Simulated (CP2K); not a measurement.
**PM3 run of C3H8SSi (SMILES CC1[SiH2]CS1)**

What is the vertical singlet–triplet gap of C3H8SSi at PM3? 

The calculation is run with CP2K 2026.2.

2 further runs of the same task are left out: 1 that didn't finish, 1 set aside as unsound or not needed.

**1. The molecule**

The species is C3H8SSi (13 atoms), meant as a singlet with charge 0. As SMILES, `CC1[SiH2]CS1`. Geometry: a rough force-field guess.

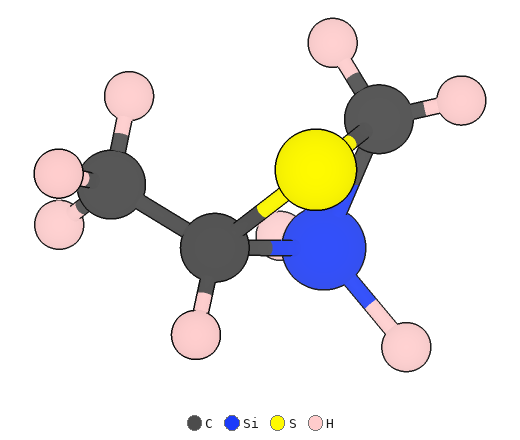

Viewed from a chosen angle; carbon dark grey, silicon blue, sulfur yellow, hydrogen pink.

**2. A single-point energy at PM3**

The input, molecule.inp:

```
&GLOBAL
 PROJECT_NAME molecule
 RUN_TYPE ENERGY
 PRINT_LEVEL MEDIUM
&END GLOBAL

&FORCE_EVAL
 METHOD QS
 &DFT
  CHARGE 0
  MULTIPLICITY 1
  &QS
   METHOD PM3
   EPS_DEFAULT 1.0E-10
   &SE
    &COULOMB
     CUTOFF [angstrom] 50
     RC_RANGE [angstrom] 0
    &END COULOMB
    &EXCHANGE
     CUTOFF [angstrom] 50
     RC_RANGE [angstrom] 0
    &END EXCHANGE
   &END SE
  &END QS
  &POISSON
   PERIODIC NONE
   POISSON_SOLVER ANALYTIC
  &END POISSON
  &SCF
   SCF_GUESS ATOMIC
   EPS_SCF 1.0E-06
   MAX_SCF 150
   ADDED_MOS 4
   &DIAGONALIZATION
    ALGORITHM STANDARD
   &END DIAGONALIZATION
   &MIXING
    METHOD DIRECT_P_MIXING
    ALPHA 0.4
   &END MIXING
  &END SCF
  &PRINT
   &MOMENTS
    PERIODIC F
    REFERENCE COM
    MAX_MOMENT 1
   &END MOMENTS
   &MO ON
    ENERGIES T
    OCCUPATION_NUMBERS T
    NDIGITS 6
    &EACH
     QS_SCF 0
    &END EACH
    ADD_LAST NUMERIC
   &END MO
   &HIRSHFELD OFF
   &END HIRSHFELD
  &END PRINT
 &END DFT
 ! structure
 &SUBSYS
  &CELL
   ABC [angstrom] 20.9 19.8 20
   PERIODIC NONE
  &END CELL
  &COORD
   C     -1.580200    -0.379900     0.451600
   C     -0.270900     0.156200     0.886900
   Si     1.212400    -0.583100     0.023600
   C      1.000300     0.796700    -1.209300
   S      0.177600     1.791300     0.123800
   H     -2.423400     0.298300     0.873000
   H     -1.771900    -1.359700     0.787400
   H     -1.721500    -0.307000    -0.655000
   H     -0.169700     0.173500     2.020900
   H      2.516000    -0.440900     0.829700
   H      1.035700    -1.962600    -0.468500
   H      0.241800     0.531700    -1.983500
   H      1.774200     1.250700    -1.665800
  &END COORD
  &TOPOLOGY
   &CENTER_COORDINATES
   &END CENTER_COORDINATES
  &END TOPOLOGY
 &END SUBSYS
&END FORCE_EVAL
```

The run is started by

```sh
OMP_NUM_THREADS=1 cp2k.psmp -i molecule.inp > molecule.out 2>&1
```

Standard output, shortened:

```text
CP2K| version string:                                       CP2K version 2026.2
[...]
 GLOBAL| Method name                                                        CP2K
[...]
 GLOBAL| Run type                                                         ENERGY
[...]
                             - Atoms:                                         13
[...]
                             - Spherical basis functions:                     28
[...]
 Number of electrons:                                                         30
[...]
     1 P_Mix/Diag. 0.40E+00    0.0     0.84299430       -19.8021096855 -1.98E+01
[...]
    17 DIIS/Diag.  0.96E-07    0.0     0.00000018       -27.0874945195 -2.17E-12
  *** SCF run converged in    17 steps ***
  Core-core repulsion energy [eV]:                           2071.26397086474844
  Core Hamiltonian energy [eV]:                             -1087.15298211107165
  Two-electron integral energy [eV]:                        -3442.39839966973022
  Electronic energy [eV]:                                   -2808.35218194593699
  Total energy [eV]:                                         -737.08821108118843
  Atomic reference energy [eV]:                               737.40420827906701
  Heat of formation [kcal/mol]:                                 7.28706907377875
[...]
 SE_DIPOLE| Moment [Debye]         -0.15110883       2.18853663       0.41972595
 SE_DIPOLE| Derivative [a.u.]       0.00000000       0.00000000       0.00000000
 ENERGY| Total FORCE_EVAL ( QS ) energy [hartree]            -27.087494519452555
[...]
```

It took 1.1 s on 1 thread of Intel Xeon 6975P-C (Granite Rapids), shared host; peak memory 0.18 GiB.

**3. The triplet, same level**

The input, job.inp:

```
&GLOBAL
  PROJECT_NAME job
  RUN_TYPE ENERGY
  PRINT_LEVEL MEDIUM
&END GLOBAL
&FORCE_EVAL
  METHOD QUICKSTEP
  &DFT
    MULTIPLICITY 3
    UNRESTRICTED_KOHN_SHAM T
    &QS
      METHOD PM3
      EPS_DEFAULT 1.0E-10
      &SE
        &COULOMB
          CUTOFF [angstrom] 50
          RC_RANGE [angstrom] 0
        &END COULOMB
        &EXCHANGE
          CUTOFF [angstrom] 50
          RC_RANGE [angstrom] 0
        &END EXCHANGE
      &END SE
    &END QS
    &POISSON
      PERIODIC NONE
      POISSON_SOLVER ANALYTIC
    &END POISSON
    &SCF
      SCF_GUESS ATOMIC
      EPS_SCF 1.0E-06
      MAX_SCF 30
      &OT
        MINIMIZER DIIS
        PRECONDITIONER FULL_ALL
      &END OT
      &OUTER_SCF
        EPS_SCF 1.0E-06
        MAX_SCF 5
      &END OUTER_SCF
    &END SCF
    &PRINT
      &MOMENTS
        PERIODIC F
        REFERENCE COM
        MAX_MOMENT 1
      &END MOMENTS
      &MO_CUBES
        NLUMO 1
        NHOMO -1
        WRITE_CUBE F
      &END MO_CUBES
      &HIRSHFELD OFF
      &END HIRSHFELD
    &END PRINT
  &END DFT
  &SUBSYS
    &CELL
      ABC 20.9 19.8 20
      PERIODIC NONE
    &END CELL
    &COORD
      C     -1.580200    -0.379900     0.451600
      C     -0.270900     0.156200     0.886900
      Si     1.212400    -0.583100     0.023600
      C      1.000300     0.796700    -1.209300
      S      0.177600     1.791300     0.123800
      H     -2.423400     0.298300     0.873000
      H     -1.771900    -1.359700     0.787400
      H     -1.721500    -0.307000    -0.655000
      H     -0.169700     0.173500     2.020900
      H      2.516000    -0.440900     0.829700
      H      1.035700    -1.962600    -0.468500
      H      0.241800     0.531700    -1.983500
      H      1.774200     1.250700    -1.665800
    &END COORD
    &TOPOLOGY
      &CENTER_COORDINATES
      &END CENTER_COORDINATES
    &END TOPOLOGY
  &END SUBSYS
&END FORCE_EVAL
```

The run is started by

```sh
OMP_NUM_THREADS=1 cp2k.psmp -i job.inp -o job.out
```

Standard output, shortened:

```text
CP2K| version string:                                       CP2K version 2026.2
[...]
 GLOBAL| Method name                                                        CP2K
[...]
 GLOBAL| Run type                                                         ENERGY
[...]
                             - Atoms:                                         13
[...]
                             - Spherical basis functions:                     28
[...]
 Number of electrons:                                                         16
[...]
     1 OT DIIS     0.15E+00    0.0     0.15628129       -21.6775956806 -2.17E+01
[...]
    19 OT DIIS     0.15E+00    0.0     0.00000085       -27.0170068123 -1.35E-09
  *** SCF run converged in    19 steps ***
  Core-core repulsion energy [eV]:                           2071.26397086474844
  Core Hamiltonian energy [eV]:                             -1078.95398196622341
  Two-electron integral energy [eV]:                        -3454.96026384416018
  Electronic energy [eV]:                                   -2806.43411388830327
  Total energy [eV]:                                         -735.17014302355528
  Atomic reference energy [eV]:                               737.40420827906701
  Heat of formation [kcal/mol]:                                51.51877276613439
[...]
 SE_DIPOLE| Moment [Debye]         -0.70043839      -0.29557008       1.63318377
 SE_DIPOLE| Derivative [a.u.]       0.00000000       0.00000000       0.00000000
 *** WARNING in qs_scf_post_se.F:140 :: Printing of MO cube files not ***
 *** implemented for Semi-Empirical method.                           ***
 ENERGY| Total FORCE_EVAL ( QS ) energy [hartree]            -27.017006812258238
[...]
```

Wall time 1.4 s (1 thread of Intel Xeon 6975P-C (Granite Rapids), shared host); peak memory 0.19 GiB.

**4. Summary of results**

Level: PM3.

| quantity | value |
| --- | --- |
| singlet: total energy | -27.08749 Eh |
| singlet: dipole moment | 2.23 D |
| singlet: HOMO energy | -8.69 eV |
| singlet: LUMO energy | -0.10 eV |
| singlet: HOMO–LUMO gap | 8.59 eV |
| singlet: heat of formation | 7.3 kcal/mol |
| triplet: total energy | -27.01701 Eh |
| triplet: dipole moment | 1.80 D |
| triplet: heat of formation | 51.5 kcal/mol |
| vertical energy of the triplet above the singlet | 1.918 eV |

**Reading.** At this shape the triplet lies 1.92 eV (185 kJ/mol) above the singlet.
